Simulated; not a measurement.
**AlN₃H₈: molecular dynamics (part 1 of 4)**

- system: AlN₃H₈
- method: RKS LDA/6-31G*

It belongs to a series of runs on one base structure; here: dynamics from the highest image of the converged band. Figures and captions count atoms from 1; the log counts them from 0 in places.

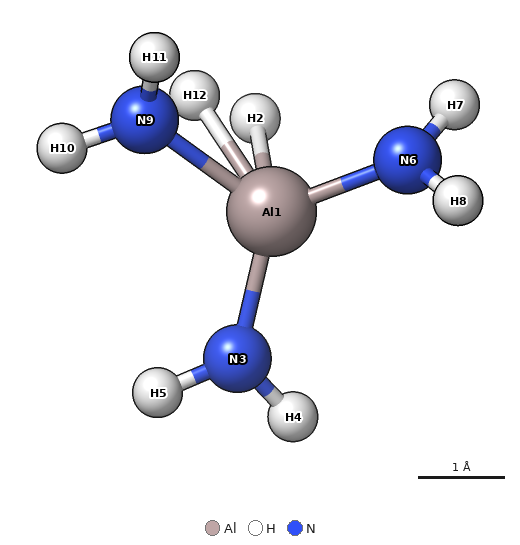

**Figure 1.** The input geometry (ball-and-stick view, seen at a tilt; atoms are numbered from 1 in the order of the input). Sticks mark near contacts.

Input:
```yaml
crystal:
  periodic: [false, false, false]
  atoms:
    - { symbol: Al, position_ang: [0.048683, 0.516259, -0.190856] }
    - { symbol: H, position_ang: [-0.290589, -0.104202, 1.548807] }
    - { symbol: "N", position_ang: [1.613831, 0.102451, -0.928149] }
    - { symbol: H, position_ang: [1.792557, -0.798859, -1.373533] }
    - { symbol: H, position_ang: [2.486977, 0.611611, -0.786886] }
    - { symbol: "N", position_ang: [-1.529035, 0.086621, -0.903765] }
    - { symbol: H, position_ang: [-2.23035, -0.454184, -0.395901] }
    - { symbol: H, position_ang: [-1.709296, 0.056737, -1.90827] }
    - { symbol: "N", position_ang: [0.1024, 2.092203, 0.844867] }
    - { symbol: H, position_ang: [0.969319, 2.577757, 1.099727] }
    - { symbol: H, position_ang: [-0.671768, 2.759982, 0.759953] }
    - { symbol: H, position_ang: [-0.188129, 0.898524, 1.596807] }
basis:
  gaussian: { orbitals: "6-31G*" }
hamiltonian:
  xc: lda
md:
  timestep: 0.5
  n_steps: 200
  ensemble: nve
  temperature: 300.0
  initial_velocities: maxwell_boltzmann
  seed: 8252
```

Launch command:
```bash
dft run input.yaml --threads 1 --pin off --max-ram 2048MiB --backend cpu --events-out ev --progress --plain --runs-dir out
```

Output:
```
Engine: dft, aarch64-unknown-linux-gnu
Functional definition: SPW92
  exchange = slater_x
  correlation = pw_c
1112 factors; their error is unknown
mean field evaluation 1: about -11107.4404 eV, gradient 1.1e2 eV
mean field evaluation 2: about -11032.9224 eV, gradient 1.9e2 eV
mean field evaluation 4: about -11130.6624 eV, gradient 1.1e1 eV
mean field evaluation 8: about -11130.9316 eV, gradient 1.4e-1 eV
mean field evaluation 16: about -11130.8960 eV, gradient 1.6e-4 eV
mean field -11130.89603281 eV, -409.0528844135 hartree, gradient 4.0e-5 eV, S^2 0.000000; 0 other end points of the search recorded, 0 dependent functions left out
the calculation of the forces begins
reference -11130.89607656 eV, -409.0528860211 hartree; 21, 21 occupied and 59, 59 virtual orbitals, 1112 factors
md step     0: t =     0.00 fs  T =   300.0 K  F+E_penalty+E_count = -11130.89603281 eV  E_kin = 0.387780 eV  conserved = -11130.50825281 eV  (27 SCF iters)
these checks for a lower state are left out or cut short: starts, cluster_reference, orbital_swaps, neighbouring_geometries, increment
1112 factors; their error is unknown
mean field -11130.88769609 eV, -409.0525780447 hartree, gradient 7.2e-6 eV, S^2 0.000000; 0 other end points of the search recorded, 0 dependent functions left out
the calculation of the forces begins
reference -11130.88773982 eV, -409.0525796516 hartree; 21, 21 occupied and 59, 59 virtual orbitals, 1112 factors
md step     1: t =     0.50 fs  T =   293.6 K  F+E_penalty+E_count = -11130.88769609 eV  E_kin = 0.379535 eV  conserved = -11130.50816111 eV  (29 SCF iters)
[... from here on the SCF iterations and repeated set-up lines of each step are left out, up to the last step ...]
md step     2: t =     1.00 fs  T =   276.7 K  F+E_penalty+E_count = -11130.86541315 eV  E_kin = 0.357649 eV  conserved = -11130.50776443 eV  (29 SCF iters)
md step     3: t =     1.50 fs  T =   254.0 K  F+E_penalty+E_count = -11130.83559031 eV  E_kin = 0.328367 eV  conserved = -11130.50722333 eV  (29 SCF iters)
md step     4: t =     2.00 fs  T =   232.0 K  F+E_penalty+E_count = -11130.80673298 eV  E_kin = 0.299932 eV  conserved = -11130.50680100 eV  (30 SCF iters)
md step     5: t =     2.50 fs  T =   215.6 K  F+E_penalty+E_count = -11130.78542748 eV  E_kin = 0.278722 eV  conserved = -11130.50670505 eV  (29 SCF iters)
md step     6: t =     3.00 fs  T =   206.0 K  F+E_penalty+E_count = -11130.77322289 eV  E_kin = 0.266281 eV  conserved = -11130.50694177 eV  (29 SCF iters)
md step     7: t =     3.50 fs  T =   200.5 K  F+E_penalty+E_count = -11130.76652307 eV  E_kin = 0.259200 eV  conserved = -11130.50732302 eV  (29 SCF iters)
md step     8: t =     4.00 fs  T =   194.8 K  F+E_penalty+E_count = -11130.75938830 eV  E_kin = 0.251774 eV  conserved = -11130.50761462 eV  (30 SCF iters)
md step     9: t =     4.50 fs  T =   185.2 K  F+E_penalty+E_count = -11130.74711324 eV  E_kin = 0.239435 eV  conserved = -11130.50767780 eV  (29 SCF iters)
md step    10: t =     5.00 fs  T =   170.9 K  F+E_penalty+E_count = -11130.72846646 eV  E_kin = 0.220962 eV  conserved = -11130.50750465 eV  (30 SCF iters)
md step    11: t =     5.50 fs  T =   153.8 K  F+E_penalty+E_count = -11130.70593656 eV  E_kin = 0.198759 eV  conserved = -11130.50717745 eV  (30 SCF iters)
md step    12: t =     6.00 fs  T =   137.5 K  F+E_penalty+E_count = -11130.68451459 eV  E_kin = 0.177699 eV  conserved = -11130.50681512 eV  (30 SCF iters)
md step    13: t =     6.50 fs  T =   126.3 K  F+E_penalty+E_count = -11130.66982145 eV  E_kin = 0.163285 eV  conserved = -11130.50653685 eV  (30 SCF iters)
md step    14: t =     7.00 fs  T =   123.6 K  F+E_penalty+E_count = -11130.66619094 eV  E_kin = 0.159753 eV  conserved = -11130.50643781 eV  (30 SCF iters)
md step    15: t =     7.50 fs  T =   130.4 K  F+E_penalty+E_count = -11130.67514595 eV  E_kin = 0.168581 eV  conserved = -11130.50656494 eV  (30 SCF iters)
md step    16: t =     8.00 fs  T =   145.3 K  F+E_penalty+E_count = -11130.69466666 eV  E_kin = 0.187770 eV  conserved = -11130.50689633 eV  (29 SCF iters)
md step    17: t =     8.50 fs  T =   164.2 K  F+E_penalty+E_count = -11130.71957504 eV  E_kin = 0.212242 eV  conserved = -11130.50733297 eV  (30 SCF iters)
md step    18: t =     9.00 fs  T =   182.1 K  F+E_penalty+E_count = -11130.74313038 eV  E_kin = 0.235413 eV  conserved = -11130.50771701 eV  (28 SCF iters)
md step    19: t =     9.50 fs  T =   194.7 K  F+E_penalty+E_count = -11130.75951607 eV  E_kin = 0.251634 eV  conserved = -11130.50788169 eV  (30 SCF iters)
md step    20: t =    10.00 fs  T =   200.1 K  F+E_penalty+E_count = -11130.76639808 eV  E_kin = 0.258668 eV  conserved = -11130.50773057 eV  (30 SCF iters)
md step    21: t =    10.50 fs  T =   200.4 K  F+E_penalty+E_count = -11130.76632274 eV  E_kin = 0.259007 eV  conserved = -11130.50731546 eV  (29 SCF iters)
md step    22: t =    11.00 fs  T =   200.3 K  F+E_penalty+E_count = -11130.76581690 eV  E_kin = 0.258969 eV  conserved = -11130.50684801 eV  (29 SCF iters)
md step    23: t =    11.50 fs  T =   205.4 K  F+E_penalty+E_count = -11130.77212891 eV  E_kin = 0.265542 eV  conserved = -11130.50658666 eV  (29 SCF iters)
md step    24: t =    12.00 fs  T =   218.7 K  F+E_penalty+E_count = -11130.78934243 eV  E_kin = 0.282685 eV  conserved = -11130.50665763 eV  (29 SCF iters)
md step    25: t =    12.50 fs  T =   239.5 K  F+E_penalty+E_count = -11130.81648746 eV  E_kin = 0.309520 eV  conserved = -11130.50696736 eV  (29 SCF iters)
md step    26: t =    13.00 fs  T =   264.3 K  F+E_penalty+E_count = -11130.84890446 eV  E_kin = 0.341610 eV  conserved = -11130.50729471 eV  (29 SCF iters)
md step    27: t =    13.50 fs  T =   289.4 K  F+E_penalty+E_count = -11130.88156031 eV  E_kin = 0.374099 eV  conserved = -11130.50746162 eV  (29 SCF iters)
md step    28: t =    14.00 fs  T =   312.9 K  F+E_penalty+E_count = -11130.91184709 eV  E_kin = 0.404420 eV  conserved = -11130.50742718 eV  (29 SCF iters)
md step    29: t =    14.50 fs  T =   335.1 K  F+E_penalty+E_count = -11130.94037135 eV  E_kin = 0.433095 eV  conserved = -11130.50727592 eV  (29 SCF iters)
md step    30: t =    15.00 fs  T =   357.9 K  F+E_penalty+E_count = -11130.96980595 eV  E_kin = 0.462649 eV  conserved = -11130.50715669 eV  (30 SCF iters)
md step    31: t =    15.50 fs  T =   383.3 K  F+E_penalty+E_count = -11131.00270109 eV  E_kin = 0.495484 eV  conserved = -11130.50721681 eV  (30 SCF iters)
md step    32: t =    16.00 fs  T =   411.4 K  F+E_penalty+E_count = -11131.03928579 eV  E_kin = 0.531753 eV  conserved = -11130.50753236 eV  (30 SCF iters)
md step    33: t =    16.50 fs  T =   439.7 K  F+E_penalty+E_count = -11131.07634729 eV  E_kin = 0.568322 eV  conserved = -11130.50802516 eV  (30 SCF iters)
md step    34: t =    17.00 fs  T =   464.2 K  F+E_penalty+E_count = -11131.10837981 eV  E_kin = 0.599967 eV  conserved = -11130.50841293 eV  (30 SCF iters)
md step    35: t =    17.50 fs  T =   482.2 K  F+E_penalty+E_count = -11131.13155995 eV  E_kin = 0.623234 eV  conserved = -11130.50832591 eV  (29 SCF iters)
md step    36: t =    18.00 fs  T =   495.9 K  F+E_penalty+E_count = -11131.14866285 eV  E_kin = 0.640989 eV  conserved = -11130.50767350 eV  (29 SCF iters)
md step    37: t =    18.50 fs  T =   512.8 K  F+E_penalty+E_count = -11131.16980629 eV  E_kin = 0.662841 eV  conserved = -11130.50696484 eV  (29 SCF iters)
md step    38: t =    19.00 fs  T =   540.1 K  F+E_penalty+E_count = -11131.20513485 eV  E_kin = 0.698170 eV  conserved = -11130.50696518 eV  (27 SCF iters)
md step    39: t =    19.50 fs  T =   577.7 K  F+E_penalty+E_count = -11131.25452750 eV  E_kin = 0.746703 eV  conserved = -11130.50782469 eV  (29 SCF iters)
md step    40: t =    20.00 fs  T =   616.5 K  F+E_penalty+E_count = -11131.30575113 eV  E_kin = 0.796874 eV  conserved = -11130.50887705 eV  (29 SCF iters)
md step    41: t =    20.50 fs  T =   645.3 K  F+E_penalty+E_count = -11131.34356175 eV  E_kin = 0.834131 eV  conserved = -11130.50943041 eV  (29 SCF iters)
md step    42: t =    21.00 fs  T =   657.6 K  F+E_penalty+E_count = -11131.35944590 eV  E_kin = 0.850076 eV  conserved = -11130.50936941 eV  (29 SCF iters)
md step    43: t =    21.50 fs  T =   653.5 K  F+E_penalty+E_count = -11131.35370488 eV  E_kin = 0.844740 eV  conserved = -11130.50896485 eV  (29 SCF iters)
md step    44: t =    22.00 fs  T =   637.1 K  F+E_penalty+E_count = -11131.33198416 eV  E_kin = 0.823530 eV  conserved = -11130.50845451 eV  (29 SCF iters)
md step    45: t =    22.50 fs  T =   614.2 K  F+E_penalty+E_count = -11131.30188429 eV  E_kin = 0.793967 eV  conserved = -11130.50791696 eV  (29 SCF iters)
md step    46: t =    23.00 fs  T =   591.3 K  F+E_penalty+E_count = -11131.27166387 eV  E_kin = 0.764296 eV  conserved = -11130.50736775 eV  (30 SCF iters)
md step    47: t =    23.50 fs  T =   574.8 K  F+E_penalty+E_count = -11131.24983508 eV  E_kin = 0.742978 eV  conserved = -11130.50685718 eV  (30 SCF iters)
md step    48: t =    24.00 fs  T =   570.8 K  F+E_penalty+E_count = -11131.24429376 eV  E_kin = 0.737812 eV  conserved = -11130.50648221 eV  (30 SCF iters)
md step    49: t =    24.50 fs  T =   583.6 K  F+E_penalty+E_count = -11131.26075288 eV  E_kin = 0.754394 eV  conserved = -11130.50635844 eV  (30 SCF iters)
md step    50: t =    25.00 fs  T =   614.5 K  F+E_penalty+E_count = -11131.30090768 eV  E_kin = 0.794319 eV  conserved = -11130.50658877 eV  (29 SCF iters)
md step    51: t =    25.50 fs  T =   660.4 K  F+E_penalty+E_count = -11131.36085340 eV  E_kin = 0.853616 eV  conserved = -11130.50723713 eV  (30 SCF iters)
md step    52: t =    26.00 fs  T =   713.3 K  F+E_penalty+E_count = -11131.43023761 eV  E_kin = 0.921950 eV  conserved = -11130.50828791 eV  (29 SCF iters)
md step    53: t =    26.50 fs  T =   760.7 K  F+E_penalty+E_count = -11131.49283555 eV  E_kin = 0.983269 eV  conserved = -11130.50956634 eV  (30 SCF iters)
md step    54: t =    27.00 fs  T =   788.4 K  F+E_penalty+E_count = -11131.52972927 eV  E_kin = 1.019093 eV  conserved = -11130.51063631 eV  (29 SCF iters)
md step    55: t =    27.50 fs  T =   785.7 K  F+E_penalty+E_count = -11131.52639113 eV  E_kin = 1.015583 eV  conserved = -11130.51080813 eV  (29 SCF iters)
md step    56: t =    28.00 fs  T =   753.1 K  F+E_penalty+E_count = -11131.48294663 eV  E_kin = 0.973408 eV  conserved = -11130.50953911 eV  (29 SCF iters)
md step    57: t =    28.50 fs  T =   707.0 K  F+E_penalty+E_count = -11131.42114001 eV  E_kin = 0.913895 eV  conserved = -11130.50724517 eV  (28 SCF iters)
md step    58: t =    29.00 fs  T =   674.0 K  F+E_penalty+E_count = -11131.37675978 eV  E_kin = 0.871206 eV  conserved = -11130.50555411 eV  (29 SCF iters)
md step    59: t =    29.50 fs  T =   672.8 K  F+E_penalty+E_count = -11131.37555086 eV  E_kin = 0.869649 eV  conserved = -11130.50590137 eV  (30 SCF iters)
md step    60: t =    30.00 fs  T =   700.1 K  F+E_penalty+E_count = -11131.41280977 eV  E_kin = 0.904922 eV  conserved = -11130.50788781 eV  (29 SCF iters)
md step    61: t =    30.50 fs  T =   734.1 K  F+E_penalty+E_count = -11131.45870861 eV  E_kin = 0.948836 eV  conserved = -11130.50987296 eV  (29 SCF iters)
md step    62: t =    31.00 fs  T =   751.2 K  F+E_penalty+E_count = -11131.48174746 eV  E_kin = 0.970999 eV  conserved = -11130.51074816 eV  (29 SCF iters)
md step    63: t =    31.50 fs  T =   739.3 K  F+E_penalty+E_count = -11131.46606761 eV  E_kin = 0.955597 eV  conserved = -11130.51047064 eV  (29 SCF iters)
md step    64: t =    32.00 fs  T =   699.4 K  F+E_penalty+E_count = -11131.41358507 eV  E_kin = 0.904086 eV  conserved = -11130.50949887 eV  (30 SCF iters)
md step    65: t =    32.50 fs  T =   641.8 K  F+E_penalty+E_count = -11131.33781581 eV  E_kin = 0.829529 eV  conserved = -11130.50828707 eV  (30 SCF iters)
md step    66: t =    33.00 fs  T =   580.0 K  F+E_penalty+E_count = -11131.25690663 eV  E_kin = 0.749761 eV  conserved = -11130.50714606 eV  (30 SCF iters)
md step    67: t =    33.50 fs  T =   527.8 K  F+E_penalty+E_count = -11131.18849165 eV  E_kin = 0.682221 eV  conserved = -11130.50627091 eV  (30 SCF iters)
md step    68: t =    34.00 fs  T =   495.5 K  F+E_penalty+E_count = -11131.14629663 eV  E_kin = 0.640511 eV  conserved = -11130.50578573 eV  (30 SCF iters)
md step    69: t =    34.50 fs  T =   489.1 K  F+E_penalty+E_count = -11131.13793160 eV  E_kin = 0.632160 eV  conserved = -11130.50577190 eV  (30 SCF iters)
md step    70: t =    35.00 fs  T =   508.4 K  F+E_penalty+E_count = -11131.16349343 eV  E_kin = 0.657216 eV  conserved = -11130.50627788 eV  (30 SCF iters)
md step    71: t =    35.50 fs  T =   547.4 K  F+E_penalty+E_count = -11131.21486663 eV  E_kin = 0.707565 eV  conserved = -11130.50730199 eV  (29 SCF iters)
md step    72: t =    36.00 fs  T =   593.6 K  F+E_penalty+E_count = -11131.27602876 eV  E_kin = 0.767302 eV  conserved = -11130.50872649 eV  (29 SCF iters)
md step    73: t =    36.50 fs  T =   630.7 K  F+E_penalty+E_count = -11131.32538017 eV  E_kin = 0.815187 eV  conserved = -11130.51019342 eV  (29 SCF iters)
md step    74: t =    37.00 fs  T =   642.7 K  F+E_penalty+E_count = -11131.34181215 eV  E_kin = 0.830801 eV  conserved = -11130.51101152 eV  (29 SCF iters)
md step    75: t =    37.50 fs  T =   622.8 K  F+E_penalty+E_count = -11131.31539767 eV  E_kin = 0.805030 eV  conserved = -11130.51036788 eV  (29 SCF iters)
md step    76: t =    38.00 fs  T =   580.7 K  F+E_penalty+E_count = -11131.25875602 eV  E_kin = 0.750630 eV  conserved = -11130.50812595 eV  (27 SCF iters)
md step    77: t =    38.50 fs  T =   542.8 K  F+E_penalty+E_count = -11131.20733079 eV  E_kin = 0.701681 eV  conserved = -11130.50564980 eV  (29 SCF iters)
md step    78: t =    39.00 fs  T =   536.4 K  F+E_penalty+E_count = -11131.19838751 eV  E_kin = 0.693364 eV  conserved = -11130.50502355 eV  (30 SCF iters)
md step    79: t =    39.50 fs  T =   568.2 K  F+E_penalty+E_count = -11131.24128405 eV  E_kin = 0.734516 eV  conserved = -11130.50676781 eV  (29 SCF iters)
md step    80: t =    40.00 fs  T =   619.5 K  F+E_penalty+E_count = -11131.31003118 eV  E_kin = 0.800753 eV  conserved = -11130.50927784 eV  (29 SCF iters)
md step    81: t =    40.50 fs  T =   661.4 K  F+E_penalty+E_count = -11131.36571125 eV  E_kin = 0.854902 eV  conserved = -11130.51080963 eV  (29 SCF iters)
md step    82: t =    41.00 fs  T =   674.2 K  F+E_penalty+E_count = -11131.38241424 eV  E_kin = 0.871521 eV  conserved = -11130.51089358 eV  (30 SCF iters)
md step    83: t =    41.50 fs  T =   654.4 K  F+E_penalty+E_count = -11131.35592053 eV  E_kin = 0.845941 eV  conserved = -11130.50997954 eV  (29 SCF iters)
md step    84: t =    42.00 fs  T =   610.8 K  F+E_penalty+E_count = -11131.29822284 eV  E_kin = 0.789549 eV  conserved = -11130.50867421 eV  (29 SCF iters)
md step    85: t =    42.50 fs  T =   557.9 K  F+E_penalty+E_count = -11131.22852736 eV  E_kin = 0.721115 eV  conserved = -11130.50741230 eV  (29 SCF iters)
md step    86: t =    43.00 fs  T =   510.4 K  F+E_penalty+E_count = -11131.16621598 eV  E_kin = 0.659771 eV  conserved = -11130.50644469 eV  (29 SCF iters)
md step    87: t =    43.50 fs  T =   480.1 K  F+E_penalty+E_count = -11131.12649871 eV  E_kin = 0.620599 eV  conserved = -11130.50590003 eV  (29 SCF iters)
md step    88: t =    44.00 fs  T =   473.6 K  F+E_penalty+E_count = -11131.11804501 eV  E_kin = 0.612210 eV  conserved = -11130.50583463 eV  (31 SCF iters)
md step    89: t =    44.50 fs  T =   491.7 K  F+E_penalty+E_count = -11131.14189804 eV  E_kin = 0.635636 eV  conserved = -11130.50626239 eV  (31 SCF iters)
md step    90: t =    45.00 fs  T =   529.2 K  F+E_penalty+E_count = -11131.19124117 eV  E_kin = 0.684081 eV  conserved = -11130.50716056 eV  (30 SCF iters)
md step    91: t =    45.50 fs  T =   575.2 K  F+E_penalty+E_count = -11131.25195395 eV  E_kin = 0.743518 eV  conserved = -11130.50843560 eV  (29 SCF iters)
md step    92: t =    46.00 fs  T =   614.8 K  F+E_penalty+E_count = -11131.30450506 eV  E_kin = 0.794674 eV  conserved = -11130.50983098 eV  (29 SCF iters)
md step    93: t =    46.50 fs  T =   632.6 K  F+E_penalty+E_count = -11131.32848213 eV  E_kin = 0.817661 eV  conserved = -11130.51082133 eV  (29 SCF iters)
md step    94: t =    47.00 fs  T =   619.2 K  F+E_penalty+E_count = -11131.31103508 eV  E_kin = 0.800375 eV  conserved = -11130.51066055 eV  (29 SCF iters)
md step    95: t =    47.50 fs  T =   579.4 K  F+E_penalty+E_count = -11131.25781019 eV  E_kin = 0.748925 eV  conserved = -11130.50888531 eV  (27 SCF iters)
md step    96: t =    48.00 fs  T =   535.5 K  F+E_penalty+E_count = -11131.19840578 eV  E_kin = 0.692206 eV  conserved = -11130.50619974 eV  (29 SCF iters)
md step    97: t =    48.50 fs  T =   518.1 K  F+E_penalty+E_count = -11131.17431364 eV  E_kin = 0.669746 eV  conserved = -11130.50456789 eV  (29 SCF iters)
md step    98: t =    49.00 fs  T =   545.1 K  F+E_penalty+E_count = -11131.20998234 eV  E_kin = 0.704534 eV  conserved = -11130.50544784 eV  (29 SCF iters)
md step    99: t =    49.50 fs  T =   606.6 K  F+E_penalty+E_count = -11131.29220423 eV  E_kin = 0.784119 eV  conserved = -11130.50808479 eV  (29 SCF iters)
md step   100: t =    50.00 fs  T =   673.2 K  F+E_penalty+E_count = -11131.38067058 eV  E_kin = 0.870200 eV  conserved = -11130.51047019 eV  (29 SCF iters)
md step   101: t =    50.50 fs  T =   716.1 K  F+E_penalty+E_count = -11131.43705359 eV  E_kin = 0.925667 eV  conserved = -11130.51138639 eV  (29 SCF iters)
md step   102: t =    51.00 fs  T =   722.1 K  F+E_penalty+E_count = -11131.44425764 eV  E_kin = 0.933357 eV  conserved = -11130.51090110 eV  (29 SCF iters)
md step   103: t =    51.50 fs  T =   694.3 K  F+E_penalty+E_count = -11131.40704836 eV  E_kin = 0.897390 eV  conserved = -11130.50965827 eV  (29 SCF iters)
md step   104: t =    52.00 fs  T =   645.8 K  F+E_penalty+E_count = -11131.34304250 eV  E_kin = 0.834780 eV  conserved = -11130.50826245 eV  (29 SCF iters)
md step   105: t =    52.50 fs  T =   592.8 K  F+E_penalty+E_count = -11131.27332918 eV  E_kin = 0.766238 eV  conserved = -11130.50709125 eV  (29 SCF iters)
md step   106: t =    53.00 fs  T =   549.2 K  F+E_penalty+E_count = -11131.21618181 eV  E_kin = 0.709859 eV  conserved = -11130.50632330 eV  (29 SCF iters)
```

The LDA/6-31G* dynamics run behind this (12 atoms in its input) needed 6 min (wall time) on one thread of Arm Neoverse V2, with a peak memory of 0.11 GiB. The host was shared with other jobs. The program was a development build.
